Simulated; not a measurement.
**Single-point calculation of SiHO2F**

System: SiHO2F.
Method: MP2/def2-TZVP, RHF.

The geometry was optimised with wB97X-V/def2-SVP.

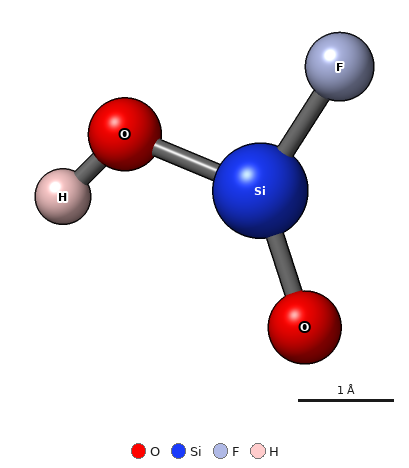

**Figure 1.** The structure as given in the input (ball-and-stick view, seen at a tilt). Bond lengths as drawn: F–Si 1.60 Å, H–O 0.97 Å and O–Si 1.52 to 1.63 Å.

## Key numbers

| quantity | value |
| --- | --- |
| outcome | converged |
| total energy | −539.758589 hartree |
| SCF energy | −538.926875 hartree |
| MP2 energy | −539.758589 hartree |
| correlation energy | −0.831714 hartree |
| basis functions | 136 |
| SCF solution under orbital rotations | stable |
| hardware | 1 thread of AMD EPYC (Zen 5), 32 GiB of memory available, shared host |
| wall time | 0.76 s |
| peak memory | 0.21 GiB |

## The input
```yaml
crystal:
  periodic: [false, false, false]
  atoms:
    - {symbol: O, position_ang: [-0.834127, 1.093369, -0.702619]}
    - {symbol: Si, position_ang: [0.040833, -0.198343, -0.245950]}
    - {symbol: O, position_ang: [0.561232, -0.576114, 1.127395]}
    - {symbol: F, position_ang: [0.241831, -1.013569, -1.603147]}
    - {symbol: H, position_ang: [-1.060069, 1.717058, -0.000278]}
basis:
  gaussian:
    orbitals: def2-TZVP
correlation:
  method: mp2
  frozen_orbitals: {F: 1, H: 0, O: 1, Si: 5}
```

Run as:
```bash
dft run in.yaml --threads 1 --pin off --max-ram 3480MiB --events-out events.jsonl --progress --plain --runs-dir runs
```

## Log
```
Functional definition: HF
  name "HF"
  exchange = exact_x
  correlation = 0
881 factors; integrals over basis functions are off by at most 1.1e-3 eV
mean field evaluation 1: about -14659.5529 eV, gradient 5.5e1 eV
mean field evaluation 2: about -14659.7044 eV, gradient 5.6e1 eV
mean field evaluation 4: about -14664.8655 eV, gradient 4.6e0 eV
mean field evaluation 8: about -14664.9455 eV, gradient 6.4e-1 eV
mean field evaluation 16: about -14664.9474 eV, gradient 4.1e-6 eV
mean field -14664.94736103 eV, -538.9268752594 hartree, gradient 4.1e-6 eV, S^2 0.000000; 0 other end points of the search recorded, 0 dependent functions left out
8 core orbitals not correlated: weight in the atoms' cores, before any rotation towards them, 1.000 or more for the frozen orbitals, at most 0.000 for the correlated occupied ones
reference -14664.94736103 eV, -538.9268752594 hartree; 12, 12 occupied and 116, 116 virtual orbitals, 881 factors
second order -22.63208977 eV of doubles, -0.00000000 eV of singles
Total energy: -14687.57945080 eV, -539.7585892179 hartree
```
